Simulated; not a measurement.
System: TiMoC2, space group P4/mmm (No. 123), 4 atoms in the cell.

Space group P4/mmm (No. 123). a = 3.005 Å, b = 3.005 Å, c = 5.406 Å, α = 90.00°, β = 90.00°, γ = 90.00°
```json
{"atom": "Ti", "site": "1a", "symmetry": "4/mmm", "x": "0.0000", "y": "0.0000", "z": "0.0000"}
{"atom": "Mo", "site": "1d", "symmetry": "4/mmm", "x": "0.5000", "y": "0.5000", "z": "0.5000"}
{"atom": "C", "site": "2g", "symmetry": "4mm", "x": "0.0000", "y": "0.0000", "z": "0.6304"}
```

Level of theory: DFT PBE, scalar-relativistic, plane waves, PAW, no spin polarisation, 16×16×10 k mesh, 420 eV cutoff, Gaussian smearing of 0.1 eV.

Predict the main features of the band structure and density of states. The path is Γ–X–M–Γ–Z–R–A–Z|X–R|M–A.

A metal: 3 bands cross the Fermi level along this path. At X the nearest levels lie 0.69 eV below and 0.18 eV above the Fermi level. The density of states at the Fermi level is about 2.5 per eV and cell (mean within 0.25 eV), or 0.63 per atom. By projected weight, the states within 0.3 eV of the Fermi level are Ti 3d (50 %) and Mo 4d (40 %).

The structure is an invented one, so it need not be a known or stable phase.

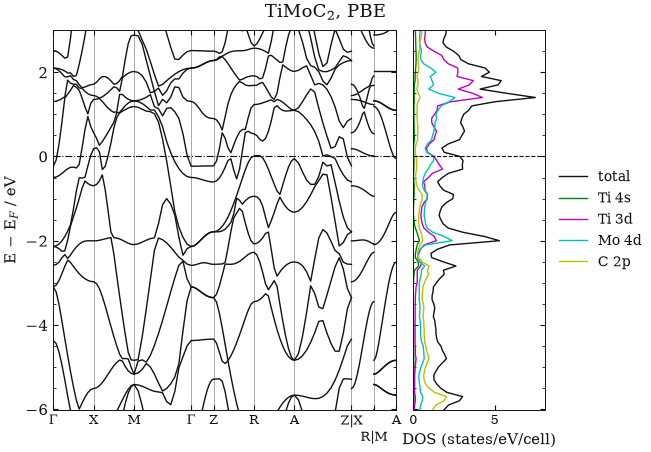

Band structure and density of states. Energies are counted from the Fermi level. The partial curves are projected on Löwdin-orthogonalised atomic shells.

Time and hardware: the PBE single point behind this (4 atoms in its input) needed 3.6 min on one thread of Intel Xeon at 2.5 GHz (Skylake/Cascade Lake), with a peak memory of 0.9 GiB. The command was `dft run input.yaml --threads 1 --pin off --max-ram 2560MiB --backend cpu --events-out ev --progress --plain --runs-dir out`. The host was shared, and the program was a development build.
